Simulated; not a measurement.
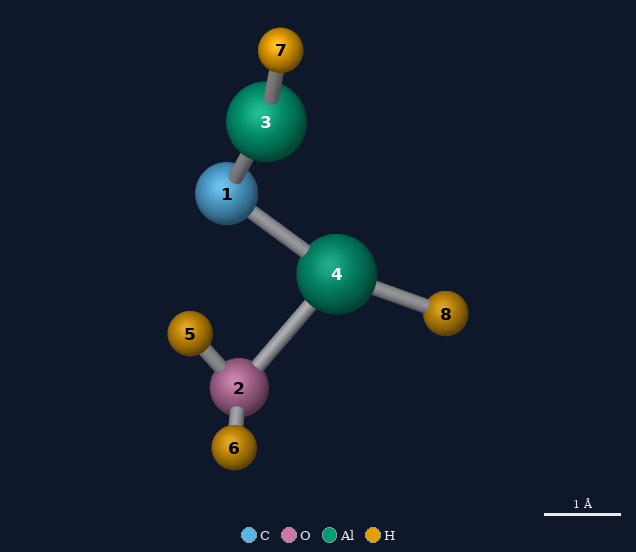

Atoms carry their numbers in the input. The geometry was computed by an optimisation with PBE-D4/def2-SVP. No frequency run is at hand to confirm it as a minimum.

Question: How are the neighbours of atom 1 arranged?

Answer: C1 has 2 neighbours (Al3 at 1.81, Al4 at 1.85 Å); the arrangement is bent.

Question: How are the neighbours of atom 4 arranged?

Answer: Al4 has 3 neighbours (C1 at 1.85, O2 at 2.02, H8 at 1.60 Å); the arrangement is T-shaped.

Question: How are the neighbours of atom 2 arranged?

Answer: O2 has 3 neighbours (Al4 at 2.02, H5 at 1.03, H6 at 0.98 Å); the arrangement is trigonal pyramidal.

Question: What is the dihedral angle Al3–C1–Al4–O2?

Answer: 141° in size, that is anticlinal.

Timing: the calculation behind this (8 atoms in its input) took 42 s of wall time on 2 threads of Arm Neoverse V2. The host was shared, and the program was a development build.
